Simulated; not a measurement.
# Band gap of GaN (honeycomb monolayer) from density functionals to GW

Aim: the gap of GaN (honeycomb monolayer) at several levels of theory on one structure, with the time that each takes.

Program: an electronic-structure code. Level of theory: density functionals, hybrids and G0W0, plane waves, PAW. Results are calculated unless marked as measured.

## Step 1: The starting structure

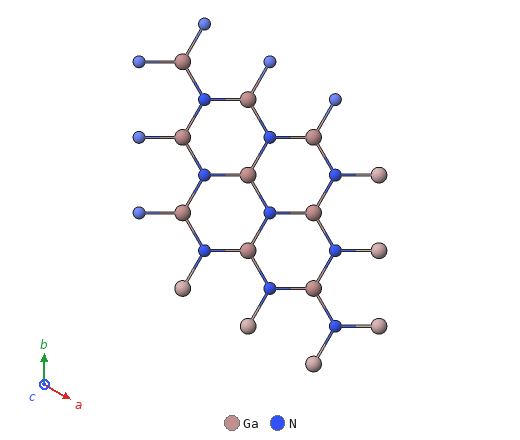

The cell as given, from above (gallium pink, nitrogen blue). 3×3×1 cells are drawn. Some periodic images of atoms are drawn too.

The cell holds 2 atoms: 1 Ga and 1 N. Cell: a = 3.207 Å, b = 3.207 Å, c = 23.200 Å, α = 90.0°, β = 90.0°, γ = 120.0°. Vacuum lies along c.

The structure was relaxed with PBE-D3(BJ). The runs that relaxed it are not among those shown. The Coulomb interaction is cut off across the vacuum.

The logs state that the PAW files were generated under PBE.

## Step 2: PBE on the 9×9×1 mesh

Levels along a band path and on the mesh show where this functional puts the band edges.

This step: DFT, PBE, plane waves, PAW; PAW set soft_1.

File input.yaml:

```yaml
crystal:
  lattice:
    - [3.2065914218, 0.0, 0.0]
    - [-1.6032957109, 2.7769896309, 0.0]
    - [0.0, 0.0, 23.2]
  atoms:
    - { symbol: Ga, position: [0.3333333333, 0.6666666667, 0.5] }
    - { symbol: "N", position: [0.6666666667, 0.3333333333, 0.5] }
  periodic: [true, true, false]
kpoints:
  mp_grid: { grid: [9, 9, 1] }
  band_path:
    path:
      - [0, 0, 0]
      - [0.5, 0, 0]
      - [0.3333333333333, 0.3333333333333, 0]
      - [0, 0, 0]
    npoints: 10
hamiltonian:
  xc: pbe
  pseudopotentials: { kind: paw, paw: { folder: soft_1 } }
scf:
  occupations: { method: fermi_dirac, width: 0.02 }
  n_extra_bands: 4
output:
  eigenvalues: true
  write_density: true
  write_potential: true
  elf: true
  volumetric_format: npy
```

On the command line:

```console
$ dft run input.yaml --threads 4 --pin off --max-ram 17510MiB --backend cpu --events-out ev --progress --plain --runs-dir out
```

Numbers of over 12 decimals in the logs are rounded to 6 here.

What it wrote:

```text
scf.n_extra_bands = 4 over 9 filled bands (N_el = 18.0): the run solves 13 bands
Engine: dft, aarch64-unknown-linux-gnu
Pseudopotentials: kind: paw
Pseudopotential: Ga, paw, valence charge 13, recommended cutoff 420 eV (normal), soft_1/Ga.paw
Pseudopotential: N, paw, valence charge 5, recommended cutoff 420 eV (normal), soft_1/N.paw
Functional definition: PBE
  parameter kappa = 0.804
  parameter beta = 0.066725
  exchange = pbe_x(kappa = kappa, mu = beta*pi^2/3)
  correlation = pbe_c(beta = beta)
Crystal: 2 atoms, lattice volume = 206.588 Å³
Basis set: ecut = 420 eV, 4085 PW (Γ)
Bands: 13, of which v1, the nominal top of the filled ones, is band 9 counted from 1 (8 counted from 0)
Symmetry: 12 space group operations
Space group: P-6m2 (ITA 187), of the structure as read, at distance tolerance 5.9e-5 Å
k-points: 12 of 81 (time reversal used)
Non-local potential: Ga, projectors of the file, l = 0: 2, l = 1: 2, l = 2: 3, l = 3: 1
Non-local potential: N, projectors of the file, l = 0: 2, l = 1: 2, l = 2: 1
PAW form: soft (Blöchl's): semilocal exchange-correlation on the pseudo side does not see the compensation charge
PAW one-centre angular grid: Ga, 590 points (default); XC on 64 Gauss nodes
PAW one-centre angular grid: N, 110 points (default); XC on 64 Gauss nodes
Initial density: superposition of atomic densities (neutral atoms: chi_scale 0, normalization atom)
Initial wavefunctions: pseudopotential atomic-orbital guess
Functional: x = pbe(κ = 0.804, μ = 0.219515), c = pbe(β = 0.066725)
SCF iter   1: F=—  HF=-4170.036304 eV  |F-HF|=—  |Δ(HF+E_count)|=         —  Δρ=6.18e-2  dr2=1.02e1  ethr=3.10e-3  ⟨swp⟩=8.3  Hψ=1279  notcnv=0
preconditioner: auto → none  [insulator: Δε(μ)=4.347 eV  Ē_g=16.962 eV  σ=0.020 eV  W_gap=1.00  n_scr=12 (ndim 8)  ℏωp=11.0 eV  f_vac=0.785  D(μ)=0.00/eV (n_scr^D=0)  ε∞_Penn≈1.4]
SCF iter   2: F=—  HF=-4168.235744 eV  |F-HF|=—  |Δ(HF+E_count)|=    1.80e0  Δρ=4.73e-2  dr2=4.02e0  ethr=3.10e-3  ⟨swp⟩=4.2  Hψ=526  notcnv=0
SCF iter   3: F=—  HF=-4167.226125 eV  |F-HF|=—  |Δ(HF+E_count)|=    1.01e0  Δρ=9.69e-3  dr2=1.15e-1  ethr=3.10e-3  ⟨swp⟩=3.0  Hψ=454  notcnv=0
SCF iter   4: F=—  HF=-4167.228035 eV  |F-HF|=—  |Δ(HF+E_count)|=   1.91e-3  Δρ=3.92e-3  dr2=2.84e-2  ethr=6.42e-4  ⟨swp⟩=4.3  Hψ=416  notcnv=0
SCF iter   5: F=—  HF=-4167.213113 eV  |F-HF|=—  |Δ(HF+E_count)|=   1.49e-2  Δρ=1.33e-3  dr2=5.19e-3  ethr=1.58e-4  ⟨swp⟩=3.1  Hψ=366  notcnv=0
SCF iter   6: F=—  HF=-4167.211721 eV  |F-HF|=—  |Δ(HF+E_count)|=   1.39e-3  Δρ=6.66e-4  dr2=1.08e-3  ethr=2.89e-5  ⟨swp⟩=3.2  Hψ=274  notcnv=0
SCF iter   7: F=—  HF=-4167.211431 eV  |F-HF|=—  |Δ(HF+E_count)|=   2.90e-4  Δρ=1.37e-4  dr2=3.87e-5  ethr=5.99e-6  ⟨swp⟩=3.5  Hψ=349  notcnv=0
SCF iter   8: F=—  HF=-4167.211408 eV  |F-HF|=—  |Δ(HF+E_count)|=   2.29e-5  Δρ=1.72e-5  dr2=3.73e-7  ethr=2.15e-7  ⟨swp⟩=3.4  Hψ=309  notcnv=0
SCF iter   9: F=-4167.211408 eV  HF=-4167.211408 eV  |F-HF|=3.77e-8  |Δ(HF+E_count)|=   1.64e-7  Δρ=4.74e-6  dr2=4.20e-8  ethr=5.56e-10  ⟨swp⟩=6.2  Hψ=875  notcnv=0
SCF 1 converged in 9 iterations: F = -4167.211408 eV  dr2 = 4.20e-8
[...]
NSCF: frozen V_eff on 31 k-points
WARN: The output density's exchange-correlation potential varies sharply where the density is thin. Do not read a vacuum level from v_tot or v_xc, or from such a field of the output density. On a cell that repeats whose density bears no net charge and no dipole along the vacuum's axis use v_es (v_loc + v_h of the components); under efield.dipole_correction with no amplitude use v_es + v_field, which holds any externa [...]
SCF converged after 9 iterations
Free energy (F): -4167.211408 eV
Harris-Foulkes:  -4167.211408 eV  (|F-HF|=3.77e-8)
Internal energy: -4167.211408 eV  (E = F + TS)
E sigma→0 (E₀):  -4167.211408 eV
Fermi energy:    -4.192019 eV
--- Per-component energies (eV) ---
  E_band       = -269.224779
  E_kinetic    = 238.440777
  E_local      = -18844.437116  (includes V_loc(G=0)·N_el)
  E_nonlocal   = -55.978670
  E_hartree    = 9477.067404
  E_xc         = -121.274076
  E_vxc        = -129.315216  (∫ρ·V_xc dr)
  E_paw        = -2122.313540  (= ΣΔE_a)
  E_vpaw       = -432.066885  (= ΣTr[D̂ρ^β])
  E_aug_tail   = 0.000673  (compensation charges beyond the density's cutoff)
  E_ewald      = 7261.283140
  E_smearing   = -0.000000  (= −TS)
  E_closure    = 0.000000  (closes the sum)
  Σ components = -4167.211408   (vs F -4167.211408, Δ=0.00e0)
--- Band table (eV; the first three rows and the last of 12) ---
  k-point 0: bands = [... 5 lower, -17.7452, -7.8756, -5.5781, -5.5781, -3.1057, -0.5216 (-0.5253°), -0.1329, 0.6283]
  k-point 1: bands = [... 5 lower, -17.6784, -7.6812, -6.5837, -5.8239, -2.3939, -0.3555 (-0.3580°), 0.1728, 0.8225]
  k-point 2: bands = [... 5 lower, -17.4604, -8.3486, -7.1358, -6.3935, -1.3502, 0.0024 (0.0020°), 0.9465, 1.3664]
  k-point 11: bands = [... 5 lower, -16.2070, -10.8450, -9.5479, -5.2922, -0.2078, 2.1296, 3.5938, 4.0741]
  ° read free of the cell's end (the report's vacuum.weakly_bound_levels)
```

The job ended after 1.8 s (4 threads of Arm Neoverse V2, shared host; peak memory 0.4 GiB; 6.3 s of CPU time).

Numbers from this step:

```
filled bands                    : 9
gap                             : 2.186 eV
valence top at                  : K
conduction bottom at            : Γ
least direct gap                : 2.472 eV
cell height                     : 23.2 Å
thickness between outer atoms   : 0 Å
ionisation potential (top face) : 5.292 eV
electron affinity (top face)    : 3.106 eV
```

Over mesh and path the gap is 2.186 eV, from k = (0.333, 0.333, 0.000) to k = Γ. The least direct gap found is 2.472 eV, at k = Γ. The program's warnings for this run: xc potential rough in thin density.

## Step 3: PBE+SOC on the 9×9×1 mesh

This run has two-component orbitals with spin-orbit coupling.

This step: DFT, PBE with spin-orbit coupling, plane waves, PAW; PAW set soft_1.

File input.yaml:

```yaml
crystal:
  lattice:
    - [3.2065914218, 0.0, 0.0]
    - [-1.6032957109, 2.7769896309, 0.0]
    - [0.0, 0.0, 23.2]
  atoms:
    - { symbol: Ga, position: [0.3333333333, 0.6666666667, 0.5] }
    - { symbol: "N", position: [0.6666666667, 0.3333333333, 0.5] }
  periodic: [true, true, false]
kpoints:
  mp_grid: { grid: [9, 9, 1] }
  band_path:
    path: [[0.0, 0.0, 0.0], [0.5, 0.0, 0.0], [0.3333333333, 0.3333333333, 0.0]]
    npoints: 1
hamiltonian:
  xc: pbe
  pseudopotentials: { kind: paw_fr, paw: { folder: soft_1 } }
scf:
  occupations: { method: fixed }
  n_extra_bands: 8
magnetization:
  noncollinear: true
  spin_orbit: true
output:
  eigenvalues: true
```

What it wrote:

```text
[...]
non-collinear run that drives no moment, with spin-orbit: no starting moment large enough to seed its density (crystal.atoms[].spin), no starting occupations that ask for one, no magnetisation constraint and no magnetic field, so the semilocal B_xc is pinned to zero
Crystal: 2 atoms, lattice volume = 206.588 Å³
Basis set: ecut = 420 eV, 4085 PW (Γ)
Bands: 26, of which v1, the nominal top of the filled ones, is band 18 counted from 1 (17 counted from 0)
Symmetry: 12 space group operations + 12 with time reversal
[...]
k-points: 12 of 81 (time reversal used)
Projection manifold: j_resolved (fully-relativistic pseudo-atomic orbitals)
[...]
Magnetization: |M| = 0.0000 μB,  M = (+0.0000, +0.0000, +0.0000) μB
Absolute magnetization: 0.0000 μB (∫|m|)
  site 0: m = (+0.0000, +0.0000, +0.0000) μB, |m| = 0.0000 μB  (R = 0.76 Å)
  site 1: m = (+0.0000, +0.0000, +0.0000) μB, |m| = 0.0000 μB  (R = 0.76 Å)
Free energy (F): -4167.291901 eV
[...]
Internal energy: -4167.291901 eV  (E = F + TS)
E sigma→0 (E₀):  -4167.291901 eV
Fermi energy:    -5.288481 eV
[...]
--- Band table (eV; the first three rows and the last of 12) ---
  k-point 0: bands = [... 14 lower, -5.5841, -5.5841, -5.5723, -5.5723, -3.1054, -3.1054, -0.5216 (-0.5253°), -0.5216 (-0.5253°), ... 4 higher]
  k-point 1: bands = [... 14 lower, -6.5837, -6.5837, -5.8240, -5.8240, -2.3937, -2.3937, -0.3555 (-0.3580°), -0.3555 (-0.3580°), ... 4 higher]
  k-point 2: bands = [... 14 lower, -7.1364, -7.1364, -6.3935, -6.3935, -1.3502, -1.3502, 0.0023 (0.0019°), 0.0023 (0.0019°), ... 4 higher]
  k-point 11: bands = [... 14 lower, -9.5803, -9.5172, -5.2956, -5.2885, -0.2103, -0.2092, 2.1256, 2.1340, ... 4 higher]
  ° read free of the cell's end (the report's vacuum.weakly_bound_levels)
[key lines of the parts left out:]
SCF converged after 8 iterations
```

It took 5 s on 4 threads; peak memory 0.8 GiB.

Numbers from this step:

```yaml
gap: 2.183 eV
valence_top_at: K
conduction_bottom_at: Γ
least_direct_gap: 2.467 eV
cell_height: 23.2 Å
thickness_between_outer_atoms: 0 Å
ionisation_potential_top_face: 5.288 eV
electron_affinity_top_face: 3.105 eV
```

Over mesh and listed points the gap is 2.183 eV, from k = (0.333, 0.333, 0.000) to k = Γ. The least direct gap found is 2.467 eV, at k = Γ. PBE+SOC against PBE: 2.183 − 2.186 = −0.003 eV, with the same mesh, set of files (read in its fully relativistic form for the spin-orbit run) and cutoff, and both edges at the same k points. The spin-orbit run sees mesh and listed points alone, so its gap is an upper bound: the coupling can move an edge off these points, the more so as this crystal has no centre of inversion, and the change over the zone, its sign included where it is small, is not known.

## Step 4: HSE06 on the 6×6×1 mesh

HSE06 mixes in a quarter of exact exchange at short range.

This step: DFT, HSE06, plane waves, PAW; PAW set soft_1.

input.yaml, the sections that differ from step 3:

```yaml
kpoints:
  mp_grid: { grid: [6, 6, 1] }
  band_path:
    path: [[0.0, 0.0, 0.0], [0.5, 0.0, 0.0], [0.3333333333, 0.3333333333, 0.0]]
    npoints: 1
hamiltonian:
  xc: hse06
  pseudopotentials: { kind: paw, paw: { folder: soft_1 } }
scf:
  occupations: { method: fixed }
  n_extra_bands: 4
# crystal, output: as in step 3
# magnetization: removed
```

What it wrote:

```text
[...]
davidson cushion auto → on  (no smearing: the cushion is to keep the highest requested band from converging to the state above it; pin scf.eigensolver.cushion to override)
Crystal: 2 atoms, lattice volume = 206.588 Å³
Basis set: ecut = 420 eV, 4085 PW (Γ)
Bands: 13, of which v1, the nominal top of the filled ones, is band 9 counted from 1 (8 counted from 0)
[... 1 set-up line as in the run before ...]
[...]
k-points: 7 of 36 (time reversal used)
[...]
--- Band table (eV; the first three rows and the last of 7) ---
  k-point 0: bands = [... 5 lower, -20.2312, -8.7429, -6.2389, -6.2389, -2.5624, -0.3335, 0.0383, 0.7293]
  k-point 1: bands = [... 5 lower, -20.0208, -8.2805, -8.1727, -6.7800, -1.3792, 0.0783, 0.7025, 1.1762]
  k-point 2: bands = [... 5 lower, -19.3609, -11.0090, -7.7206, -7.1353, 0.1360, 0.5178, 2.1191, 2.3842]
  k-point 6: bands = [... 5 lower, -18.4445, -11.7863, -10.4783, -5.9992, 0.4211, 3.0923, 3.9703, 4.6991]
  the weakly bound empty levels are not read free of the cell's end (exact_exchange)
[key lines of the parts left out:]
Free energy (F): -4167.595082 eV
Fermi energy:    -5.999190 eV
```

The job ended after 20 s (4 threads; peak memory 2 GiB; 73 s of CPU time).

Numbers from this step:

| Item | Value |
| --- | --- |
| gap | 3.437 eV |
| valence top at | K |
| conduction bottom at | Γ |
| least direct gap | 3.677 eV |
| ionisation potential (top face) | 5.999 eV |
| electron affinity (top face) | 2.562 eV |
| exact-exchange fraction | 0.25 |

Over mesh and listed points the gap is 3.437 eV, from k = (0.333, 0.333, 0.000) to k = Γ. The least direct gap found is 3.677 eV, at k = Γ. HSE06 against PBE: 3.437 − 2.186 = +1.251 eV. The runs also differ in mesh (9×9×1 and 6×6×1), so how much of this comes from the functional alone is not known.

## Step 5: G0W0@PBE, 6×6×1 mesh, 245 empty bands, screening to 65 eV, PAW set soft_1 files

G0W0 replaces the xc potential by a self-energy built once from the orbitals of the start. Levels are corrected in the window of bands that the input names, at points of the mesh.

This step: G0W0 on PBE, plane waves, PAW; PAW set soft_1.

File input.yaml:

```yaml
crystal:
  lattice:
    - [3.2065914218, 0.0, 0.0]
    - [-1.6032957109, 2.7769896309, 0.0]
    - [0.0, 0.0, 23.2]
  atoms:
    - { symbol: Ga, position: [0.3333333333, 0.6666666667, 0.5] }
    - { symbol: "N", position: [0.6666666667, 0.3333333333, 0.5] }
  periodic: [true, true, false]
kpoints:
  mp_grid: { grid: [6, 6, 1] }
hamiltonian:
  xc: pbe
  pseudopotentials: { kind: paw, paw: { folder: soft_1 } }
scf:
  occupations: { method: fixed }
  convergence: { dr2_threshold: 1.0e-10 }
gw:
  n_empty_bands: 245
  ecut_chi: 65.0
  qp_bands: [v2, c2]
  qp_kpoints: band_edges
  screening: { model: contour_deformation }
```

What it wrote:

```text
[...]
Crystal: 2 atoms, lattice volume = 206.588 Å³
Basis set: ecut = 420 eV, 4085 PW (Γ)
Bands: 13, of which v1, the nominal top of the filled ones, is band 9 counted from 1 (8 counted from 0)
[... 1 set-up line as in the run before ...]
[...]
k-points: 7 of 36 (time reversal used)
[...]
5    11      0.9468    -8.4488    -3.6581   -13.3892  0.7668     2.2938     2.2292  root
     6     8     -9.5425   -20.1224     3.8321   -15.2756  0.6998   -10.6085   -10.5571  root
     6     9     -5.2870   -21.1011     3.1310   -17.1124  0.7339    -6.1680    -6.1447  root
     6    10     -0.2061    -5.2417    -3.4734    -9.6645  0.7885     0.7716     0.7434  root
     6    11      2.1340    -9.4711    -4.3544   -15.2785  0.7390     3.7297     3.5870  root ?
[key lines of the parts left out:]
SCF converged after 11 iterations
Free energy (F): -4167.207584 eV
Fermi energy:    -5.287048 eV
```

Elapsed: 30 s, on 4 threads; peak memory 1.5 GiB.

This step gave:

```
bands summed                                    : 254
plane waves in the screening matrix             : 235
G0W0 gap over the corrected points              : 4.096 eV
k of the valence top                            : 0.3333, 0.3333, 0
k of the conduction bottom                      : 0, 0, 0
starting gap on the mesh                        : 2.185 eV
Z at the valence top                            : 0.7339
Z at the conduction bottom                      : 0.8033
least direct G0W0 gap over the corrected points : 4.366 eV
```

Over all 7 irreducible mesh points the G0W0 gap is 4.096 eV, from k = (0.333, 0.333, 0.000) to k = Γ. The PBE gap of this run on the mesh is 2.185 eV. The two states that bound the G0W0 gap lie that far apart at the start, so the correction of the gap is 4.096 − 2.185 = +1.911 eV. The program marks 1 of the 28 corrected levels as in doubt (energies apart), neither edge state among them.

## Step 6: All levels together

Each gap is the least one over the points named; times are wall times on shared hosts, not benchmarks. A G0W0 time includes the run's own self-consistent start. Runs with listed points see these and the mesh alone, so an edge that moves elsewhere is missed. Rows marked * are further runs, not shown as steps, whose inputs differ from the G0W0 step on the same start in the columns given; solver thresholds can differ too.

| level | mesh | files, cutoff | bands summed, screening | points | gap (eV) | valence top | conduction bottom | least direct gap (eV) | time |
| --- | --- | --- | --- | --- | --- | --- | --- | --- | --- |
| PBE | 9×9×1 | soft_1 PAW, 420 eV | - | mesh and path | 2.186 | (0.333, 0.333, 0.000) | Γ | 2.472 | 1.8 s |
| PBE+SOC | 9×9×1 | soft_1 PAW, 420 eV | - | mesh and listed points | 2.183 | (0.333, 0.333, 0.000) | Γ | 2.467 | 5 s |
| HSE06 | 6×6×1 | soft_1 PAW, 420 eV | - | mesh and listed points | 3.437 | (0.333, 0.333, 0.000) | Γ | 3.677 | 20 s |
| G0W0@PBE* | 6×6×1 | soft_1 PAW, 420 eV | 110, 36 eV | all 7 irreducible mesh points | 3.994 | (0.333, 0.333, 0.000) | Γ | 4.240 | 8.1 s |
| G0W0@PBE | 6×6×1 | soft_1 PAW, 420 eV | 254, 65 eV | all 7 irreducible mesh points | 4.096 | (0.333, 0.333, 0.000) | Γ | 4.366 | 30 s |

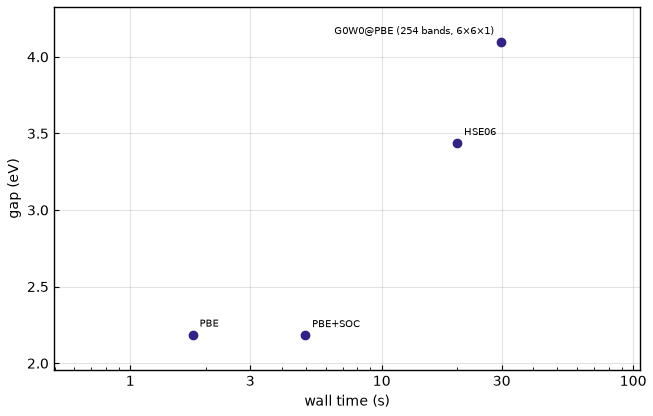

Gap against wall time for the runs shown as steps.

## Step 7: What came out

```
PBE, over mesh and path                                         : 2.186 eV
PBE+SOC, over mesh and listed points                            : 2.183 eV
HSE06, over mesh and listed points                              : 3.437 eV
G0W0@PBE (254 bands, 6×6×1), over all 7 irreducible mesh points : 4.096 eV
known limits                                                    : finite bands, screening cutoff and k mesh; no spin-orbit coupling in G0W0; d shells not analysed; screening cutoff under 40 eV in some runs
```

**Reading.** The rows run from 2.183 eV (PBE+SOC) to 4.096 eV (G0W0@PBE (254 bands, 6×6×1)). They differ in mesh, bands and screening cutoff of G0W0 and the points over which the gap was sought as well as in level, so only pairs that share these are like for like. PBE+SOC against PBE: 2.183 − 2.186 = −0.003 eV, with the same mesh, set of files (read in its fully relativistic form for the spin-orbit run) and cutoff, and both edges at the same k points. The spin-orbit run sees mesh and listed points alone, so its gap is an upper bound: the coupling can move an edge off these points, the more so as this crystal has no centre of inversion, and the change over the zone, its sign included where it is small, is not known. G0W0@PBE (254 bands, 6×6×1) moves the gap of its own start on the mesh by 4.096 − 2.185 = +1.911 eV, between the same two levels. Both edges that PBE shows over mesh and path lie at k points where levels were corrected. Levels at other points were not corrected, so a lower G0W0 gap elsewhere in the zone is not ruled out. What spin-orbit coupling does to the G0W0 levels was not computed, so no sum with the G0W0 gap is formed. For G0W0@PBE: from 110 bands and 36 eV to 254 bands and 65 eV the gap moves by 4.096 − 3.994 = +0.102 eV; bands and screening cutoff rise together, so their parts are not told apart. Two runs can't test a law of convergence, so the limit is not known. For G0W0@PBE (254 bands, 6×6×1): the program marks 1 of the 28 corrected levels as in doubt (energies apart), neither edge state among them. The G0W0 runs are scalar-relativistic. One-shot GW is known to converge slowly in bands for compounds with shallow d shells. The cell holds Ga; the filling of the d shell and its place against the gap were not analysed here. No pair of G0W0 runs that differ in the mesh alone is shown (6×6×1 is a supercell whose nearest images lie 19 Å apart), so the error from the mesh is not known here. G0W0 is shown with one set of atomic data (soft_1 PAW), so the error from the files is not known here. A screening cutoff under 40 eV is crude: G0W0@PBE with 110 bands at 36 eV.

[Paths, hosts, dates, memory and timing lines, banners, echoed tables and standing remarks are left out of the program output.]

[Logs are printed without paths, hosts, clocks, repeated set-up lines and the standing remarks that a program may print on its own settings, such as how far it seeks lower states.]

[Runs of the session that timed out or met a known fault of the program may be left out.]

[Cells called generated may have been cut or substituted from an entry of the Crystallography Open Database or the Materials Project.]

[Hosts, paths, dates, database ids (printed as entryN), source tags and the programs' standing remarks are cut or masked in the printed files.]
